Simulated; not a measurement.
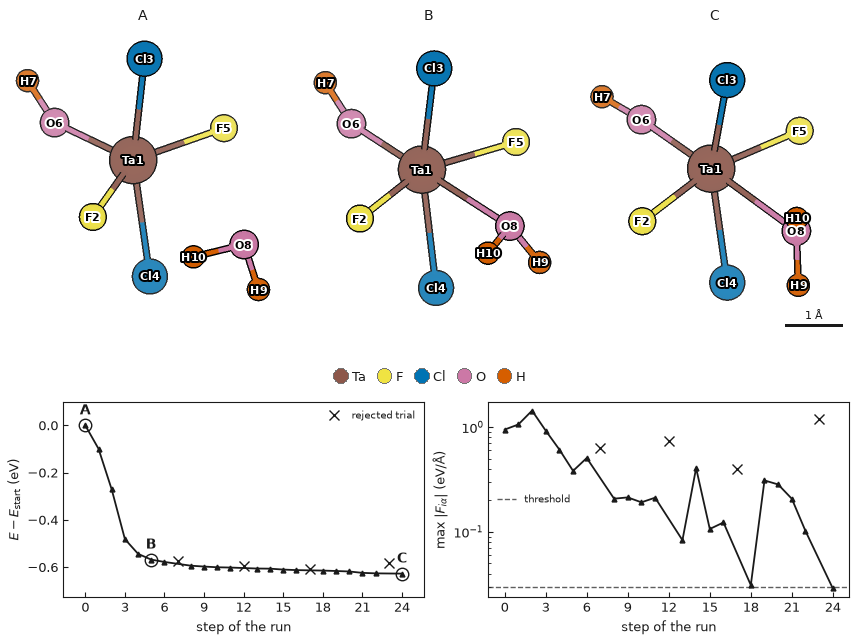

Frames of a relaxation of TaH3O2Cl2F2, marked on the history of the run. Style: ball-and-stick. Shown from a free direction.

The run was meant to prepare an end point of a later path (reaction) calculation, from a guessed geometry; whether the relaxed structure still is that end point isn't judged here.

All numbers below come from RKS B3LYP/def2-SVP. Settings: no spin polarisation; force threshold 0.03 eV/Å; at most 50 steps.

Describe the path.

Over 20 accepted moves (24 points after the start) the energy falls by 0.627 eV. Largest force component: 0.95 eV/Å at the start, 0.029 eV/Å at the end. The line search rejected the trial steps at points 7, 12, 17, 23 of the run, counted from 0. H10 moves most after the best rigid fit: 0.88 Å. By element the largest moves are H 0.88 Å, O 0.69 Å, Cl 0.60 Å, F 0.45 Å, Ta 0.24 Å. Near-neighbour distances that change, for instance: Ta1–O8 3.201 → 2.299 Å, Ta1–H9 3.554 → 2.863 Å, Ta1–H10 3.115 → 2.874 Å, Ta1–Cl3 2.353 → 2.380 Å. New bonds form, among them: Ta1–O8 (3.20 → 2.30 Å). Bond angles that change, for instance: Ta1–O6–H7 150.6° → 175.2°, F2–Ta1–F5 142.6° → 163.7°, F2–Ta1–O6 108.9° → 98.0°. From step 0 to 5: O and H atoms move most (0.64 Å), energy −0.568 eV. From step 5 to 24: H atoms move most (0.72 Å), energy −0.059 eV.

The B3LYP/def2-SVP relaxation behind this (10 atoms in its input) took 1.8 min of wall time on 4 threads of Arm Neoverse V1, with a peak memory of 0.44 GiB. Command: `dft run input.yaml --threads 4 --pin off --max-ram 5120MiB --backend cpu --events-out ev --progress --plain --runs-dir out`. The host was shared, and the program was a development build.
